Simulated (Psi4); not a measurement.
# HF (hydrogen fluoride) at CCSD/cc-pVTZ

What is the energy change on altering one bond length of HF (hydrogen fluoride) at CCSD/cc-pVTZ? 

Program for the calculation: Psi4 1.11.

1 further run of the same task is left out (set aside as unsound or not needed).

## Step 1: The system as given

HF has 2 atoms, charge 0, and is taken as a singlet. SMILES: `F`. The coordinates come from a PBE0-D4/def2-TZVP relaxation.

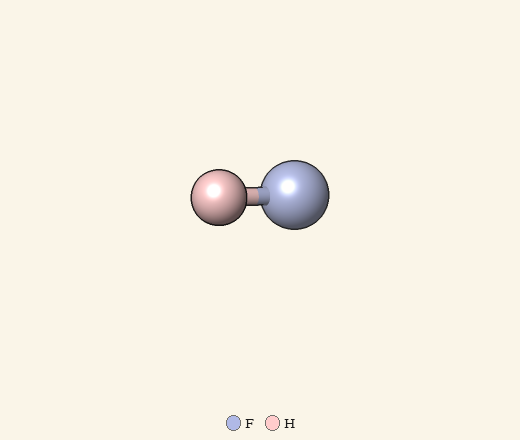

The structure, seen from a chosen angle (fluorine light blue, hydrogen pink).

## Step 2: The energy at CCSD/cc-pVTZ

input.json reads:

```json
{
 "schema_name": "qcschema_input",
 "schema_version": 1,
 "molecule": {
  "schema_name": "qcschema_molecule",
  "schema_version": 2,
  "symbols": ["F", "H"],
  "geometry": [-0.73699319, 0.2732544, -0.37114221, 0.73699319, -0.2732544, 0.37114221],
  "molecular_charge": 0,
  "molecular_multiplicity": 1,
  "fix_symmetry": "c1",
  "fix_com": true,
  "fix_orientation": true
 },
 "driver": "energy",
 "model": {
  "method": "ccsd",
  "basis": "cc-pVTZ"
 },
 "keywords": {
  "puream": true,
  "e_convergence": 1e-09,
  "d_convergence": 1e-08,
  "scf_type": "pk",
  "num_frozen_docc": 1
 }
}
```

The run is started by

```
$ psi4 --qcschema input.json -n 1 --memory 1600MB
```

stdout:

```text
Psi4 1.11 release

   => Loading Basis Set <=

    Name: CC-PVTZ
    Role: ORBITAL
    Keyword: BASIS

         ---------------------------------------------------------
                                   SCF
                              RHF Reference
                        1 Threads,   1525 MiB Core
         ---------------------------------------------------------

  ==> Geometry <==

    Molecular point group: c1
    Full point group: C_inf_v

    Geometry (in Bohr), charge = 0, multiplicity = 1:

       Center              X                  Y                   Z               Mass
    ------------   -----------------  -----------------  -----------------  -----------------
         F           -0.736993190000     0.273254400000    -0.371142210000    18.998403162730
         H            0.736993190000    -0.273254400000     0.371142210000     1.007825032230

  Running in c1 symmetry.

  Rotational constants: A = ************  B =      3.98247  C =      3.98247 [cm^-1]
  Rotational constants: A = ************  B = 119391.39199  C = 119391.39199 [MHz]
  Nuclear repulsion =    5.176952304055543

  Charge       = 0
  Multiplicity = 1
  Electrons    = 10
  Nalpha       = 5
  Nbeta        = 5

  ==> Algorithm <==

  SCF Algorithm Type is PK.
  DIIS enabled.
  MOM disabled.
  Fractional occupation disabled.
  Guess Type is SAD.
  Energy threshold   = 1.00e-09
  Density threshold  = 1.00e-08
  Integral threshold = 1.00e-12

  ==> Primary Basis <==

  Basis Set: CC-PVTZ
    Blend: CC-PVTZ
    Number of shells: 16
    Number of basis functions: 44
    Number of Cartesian functions: 50
    Spherical Harmonics?: true
    Max angular momentum: 3

  ==> Integral Setup <==

  Using in-core PK algorithm.
   Calculation information:
      Number of atoms:                   2
      Number of AO shells:              16
      Number of primitives:             34
      Number of atomic orbitals:        50
      Number of basis functions:        44

      Integral cutoff                 1.00e-12
      Number of threads:                 1

  Performing in-core PK
  Using 981090 doubles for integral storage.
  We computed 9316 shell quartets total.
  Whereas there are 9316 unique shell quartets.

  ==> DiskJK: Disk-Based J/K Matrices <==

    J tasked:                  Yes
    K tasked:                  Yes
    wK tasked:                  No
    Memory [MiB]:             1144
    Schwarz Cutoff:          1E-12

  Minimum eigenvalue in the overlap matrix is 3.7992477463E-03.
  Reciprocal condition number of the overlap matrix is 9.7556523341E-04.
    Using symmetric orthogonalization.

  ==> Pre-Iterations <==

  SCF Guess: Superposition of Atomic Densities via on-the-fly atomic UHF (no occupation information).

   -------------------------
    Irrep   Nso     Nmo
   -------------------------
     A         44      44
   -------------------------
    Total      44      44
   -------------------------

  ==> Iterations <==

                        Total Energy        Delta E     RMS |[F,P]|

   @RHF iter SAD:   -99.62712936705927   -9.96271e+01   0.00000e+00
   @RHF iter   1:  -100.01940372557709   -3.92274e-01   7.53702e-03 ADIIS/DIIS
   @RHF iter   2:  -100.04711546879642   -2.77117e-02   4.82747e-03 ADIIS/DIIS
   @RHF iter   3:  -100.05764396349551   -1.05285e-02   3.93155e-04 ADIIS/DIIS
   @RHF iter   4:  -100.05784198190763   -1.98018e-04   1.14132e-04 ADIIS/DIIS
   @RHF iter   5:  -100.05786323300109   -2.12511e-05   2.51741e-05 DIIS
   @RHF iter   6:  -100.05786461270438   -1.37970e-06   3.90949e-06 DIIS
   @RHF iter   7:  -100.05786464473240   -3.20280e-08   3.78395e-07 DIIS
   @RHF iter   8:  -100.05786464494531   -2.12907e-10   3.79366e-08 DIIS
   @RHF iter   9:  -100.05786464494719   -1.87583e-12   3.53140e-09 DIIS
  Energy and wave function converged.

  ==> Post-Iterations <==

    Orbital Energies [Eh]
    ---------------------

    Doubly Occupied:

       1A    -26.286350     2A     -1.593253     3A     -0.759172
       4A     -0.642924     5A     -0.642924

    Virtual:

       6A      0.142509     7A      0.560074     8A      0.817822
       9A      0.850827    10A      0.850827    11A      0.990021
      12A      0.990021    13A      1.440471    14A      1.552194
      15A      2.229756    16A      2.229756    17A      2.288648
      18A      2.531758    19A      2.531758    20A      3.204003
      21A      3.540516    22A      3.540516    23A      3.853139
      24A      3.853139    25A      4.234511    26A      4.294020
      27A      4.294020    28A      5.107238    29A      5.350327
      30A      5.350327    31A      6.254493    32A      7.410740
      33A      7.410740    34A      7.595805    35A      7.595805
      36A      8.428918    37A      8.428918    38A      8.496204
      39A      8.908599    40A      8.908599    41A      9.330228
      42A      9.330228    43A      9.685436    44A     12.447601

    Final Occupation by Irrep:
              A
    DOCC [     5 ]
    NA   [     5 ]
    NB   [     5 ]

  @RHF Final Energy:  -100.05786464494719

   => Energetics <=

    Nuclear Repulsion Energy =              5.1769523040555434
    One-Electron Energy =                -150.6203875982836848
    Two-Electron Energy =                  45.3855706492809645
    Total Energy =                       -100.0578646449471876

Computation Completed

Properties will be evaluated at   0.000000,   0.000000,   0.000000 [a0]

Properties computed using the SCF density matrix

 Multipole Moments:

 ------------------------------------------------------------------------------------
     Multipole            Electronic (a.u.)      Nuclear  (a.u.)        Total (a.u.)
 ------------------------------------------------------------------------------------

 L = 1.  Multiply by 2.5417464519 to convert [e a0] to [Debye]
 Dipole X            :          6.5453541           -5.8959455            0.6494086
 Dipole Y            :         -2.4268159            2.1860352           -0.2407807
 Dipole Z            :          3.2961732           -2.9691377            0.3270355
 Magnitude           :                                                    0.7659368

 ------------------------------------------------------------------------------------

	total time  =          0 seconds =       0.00 minutes
 MINTS: Wrapper to libmints.

   Calculation information:
      Number of threads:                 1
      Number of atoms:                   2
      Number of AO shells:              16
      Number of SO shells:              16
      Number of primitives:             34
      Number of atomic orbitals:        50
      Number of basis functions:        44

      Number of irreps:                  1
      Integral cutoff                 1.00e-12
      Number of functions per irrep: [  44 ]

 OEINTS: Overlap, kinetic, potential, dipole, and quadrupole integrals
         stored in file 35.

      Computing two-electron integrals...done
      Computed 389172 non-zero two-electron integrals.
        Stored in file 33.

	Wfn Parameters:
	--------------------
	Wavefunction         = CCSD
	Number of irreps     = 1
	Number of MOs        = 44
	Number of active MOs = 43
	AO-Basis             = NONE
	Semicanonical        = false
	Reference            = RHF
	Print Level          = 1

	IRREP	# MOs	# FZDC	# DOCC	# SOCC	# VIRT	# FZVR
	-----	-----	------	------	------	------	------
	 A	   44	    1	    4	    0	    39	    0
	Transforming integrals...
	IWL integrals will be deleted.
	(OO|OO)...
	Presorting SO-basis two-electron integrals.
	Sorting File: SO Ints (nn|nn) nbuckets = 1
	Constructing frozen core operators
	Starting first half-transformation.
	Sorting half-transformed integrals.
	First half integral transformation complete.
	Starting second half-transformation.
	Two-electron integral transformation complete.
	(OO|OV)...
	Starting second half-transformation.
	Two-electron integral transformation complete.
	(OO|VV)...
	Starting second half-transformation.
	Two-electron integral transformation complete.
	(OV|OO)...
	Starting first half-transformation.
	Sorting half-transformed integrals.
	First half integral transformation complete.
	Starting second half-transformation.
	Two-electron integral transformation complete.
	(OV|OV)...
	Starting second half-transformation.
	Two-electron integral transformation complete.
	(OV|VV)...
	Starting second half-transformation.
	Two-electron integral transformation complete.
	(VV|OO)...
	Starting first half-transformation.
	Sorting half-transformed integrals.
	First half integral transformation complete.
	Starting second half-transformation.
	Two-electron integral transformation complete.
	(VV|OV)...
	Starting second half-transformation.
	Two-electron integral transformation complete.
	(VV|VV)...
	Starting second half-transformation.
	Two-electron integral transformation complete.
	Frozen core energy     =    -76.62824106950605

	Size of irrep 0 of <ab|cd> integrals:      2.313 (MW) /     18.508 (MB)
	Total:                                     2.313 (MW) /     18.508 (MB)

	Size of irrep 0 of <ia|bc> integrals:      0.237 (MW) /      1.898 (MB)
	Total:                                     0.237 (MW) /      1.898 (MB)

	Size of irrep 0 of tijab amplitudes:       0.024 (MW) /      0.195 (MB)
	Total:                                     0.024 (MW) /      0.195 (MB)

	Nuclear Rep. energy          =      5.17695230405554
	SCF energy                   =   -100.05786464494719
	One-electron energy          =    -49.93660662975939
	Two-electron energy          =     21.33003075026318
	Reference energy             =   -100.05786464494670

	total time  =          1 seconds =       0.02 minutes
            **************************
            *                        *
            *        CCENERGY        *
            *                        *
            **************************

    Nuclear Rep. energy (wfn)     =    5.176952304055543
    SCF energy          (wfn)     = -100.057864644947188
    Reference energy    (file100) = -100.057864644946704

    Input parameters:
    -----------------
    Wave function   =     CCSD
    Reference wfn   =     RHF
    Brueckner       =     No
    Memory (Mbytes) =     1600.0
    Maxiter         =     50
    R_Convergence   =     1.0e-07
    E_Convergence   =     1.0e-09
    Restart         =     Yes
    DIIS            =     Yes
    AO Basis        =     NONE
    ABCD            =     NEW
    Cache Level     =     2
    Cache Type      =     LOW
    Print Level     =     1
    Num. of threads =     1
    # Amps to Print =     10
    Print MP2 Amps? =     No
    Analyze T2 Amps =     No
    Print Pair Ener =     No
    Local CC        =     No
    SCS-MP2         =     False
    SCSN-MP2        =     False
    SCS-CCSD        =     False

MP2 correlation energy -0.2719172354183748
                Solving CC Amplitude Equations
                ------------------------------
  Iter             Energy              RMS        T1Diag      D1Diag    New D1Diag    D2Diag
  ----     ---------------------    ---------   ----------  ----------  ----------   --------
     0        -0.271917235418375    0.000e+00    0.000000    0.000000    0.000000    0.110210
     1        -0.269335568281613    2.586e-02    0.006114    0.010303    0.010303    0.112133
     2        -0.273377146892713    8.496e-03    0.006058    0.010260    0.010260    0.116560
     3        -0.274155650794248    2.836e-03    0.006699    0.011637    0.011637    0.118315
     4        -0.274088548904106    4.972e-04    0.006715    0.011732    0.011732    0.118538
     5        -0.274102316431745    1.403e-04    0.006728    0.011809    0.011809    0.118609
     6        -0.274103895793930    2.880e-05    0.006730    0.011827    0.011827    0.118616
     7        -0.274103390637739    8.469e-06    0.006730    0.011832    0.011832    0.118617
     8        -0.274103413691293    2.174e-06    0.006731    0.011834    0.011834    0.118617
     9        -0.274103371728945    3.421e-07    0.006731    0.011834    0.011834    0.118617
    10        -0.274103375173973    6.057e-08    0.006731    0.011834    0.011834    0.118617
    11        -0.274103376119346    1.082e-08    0.006731    0.011834    0.011834    0.118617
    12        -0.274103376281068    2.453e-09    0.006731    0.011834    0.011834    0.118617

    Iterations converged.

    Largest TIA Amplitudes:
              2   4        -0.0070245545
              3   3        -0.0070245545
              1   1        -0.0065536452
              1   0         0.0062445353
              2   3        -0.0050374412
              3   4         0.0050374412
              1  22         0.0039598044
              1   7         0.0039206191
              0   2         0.0034719085
              2  23         0.0034377375

    Largest TIjAb Amplitudes:
      1   1   1   1        -0.0402726860
      1   1   0   1         0.0232400787
      1   1   1   0         0.0232400787
      2   2   6   6        -0.0204294137
      3   3   5   5        -0.0204294137
      1   1   2   2        -0.0198129510
      1   1   0   0        -0.0179857724
      1   1   1   8         0.0167063395
      1   1   8   1         0.0167063395
      2   2   9   9        -0.0165070481

    SCF energy       (wfn)                    = -100.057864644947188
    Reference energy (file100)                = -100.057864644946704

    Opposite-spin MP2 correlation energy      =   -0.202507187915406
    Same-spin MP2 correlation energy          =   -0.069410047502969
    Singles MP2 correlation energy            =   -0.000000000000000
    MP2 correlation energy                    =   -0.271917235418375
      * MP2 total energy                      = -100.329781880365076

    Opposite-spin CCSD correlation energy     =   -0.211927153812264
    Same-spin CCSD correlation energy         =   -0.062176222468804
    Singles CCSD correlation energy           =    0.000000000000000
    CCSD correlation energy                   =   -0.274103376281068
      * CCSD total energy                     = -100.331968021227766

    Psi4 run time: 0:00:03.34
```

The result, in JSON:

```text
{
 "driver": "energy",
 "model": {
  "method": "ccsd",
  "basis": "cc-pVTZ"
 },
 "success": true,
 "return_result": -100.33196802122777,
 "properties": {
  "calcinfo_nbasis": 44,
  "calcinfo_nmo": 44,
  "calcinfo_nalpha": 5,
  "calcinfo_nbeta": 5,
  "calcinfo_natom": 2,
  "nuclear_repulsion_energy": 5.176952304055543,
  "return_energy": -100.33196802122777,
  "scf_one_electron_energy": -150.62038759828368,
  "scf_two_electron_energy": 45.385570649280965,
  "scf_dipole_moment": [0.6494086245308264, -0.24078073781250753, 0.3270355213206644],
  "scf_total_energy": -100.05786464494719,
  "scf_iterations": 9,
  "mp2_same_spin_correlation_energy": -0.06941004750296928,
  "mp2_opposite_spin_correlation_energy": -0.20250718791540553,
  "mp2_singles_energy": -1.4641272249810033e-28,
  "mp2_doubles_energy": -0.2719172354183748,
  "mp2_correlation_energy": -0.2719172354183748,
  "mp2_total_energy": -100.32978188036508,
  "ccsd_same_spin_correlation_energy": -0.062176222468804054,
  "ccsd_opposite_spin_correlation_energy": -0.21192715381226368,
  "ccsd_singles_energy": 0.0,
  "ccsd_doubles_energy": -0.27410337628106773,
  "ccsd_correlation_energy": -0.2741033762810677,
  "ccsd_total_energy": -100.33196802122777,
  "ccsd_iterations": 12
 }
}
```

Run time: 4.5 s. Hardware: 1 thread of Intel Xeon 6975P-C (Granite Rapids), shared host; peak memory 0.25 GiB.

(Continued in part 2 of 2.)
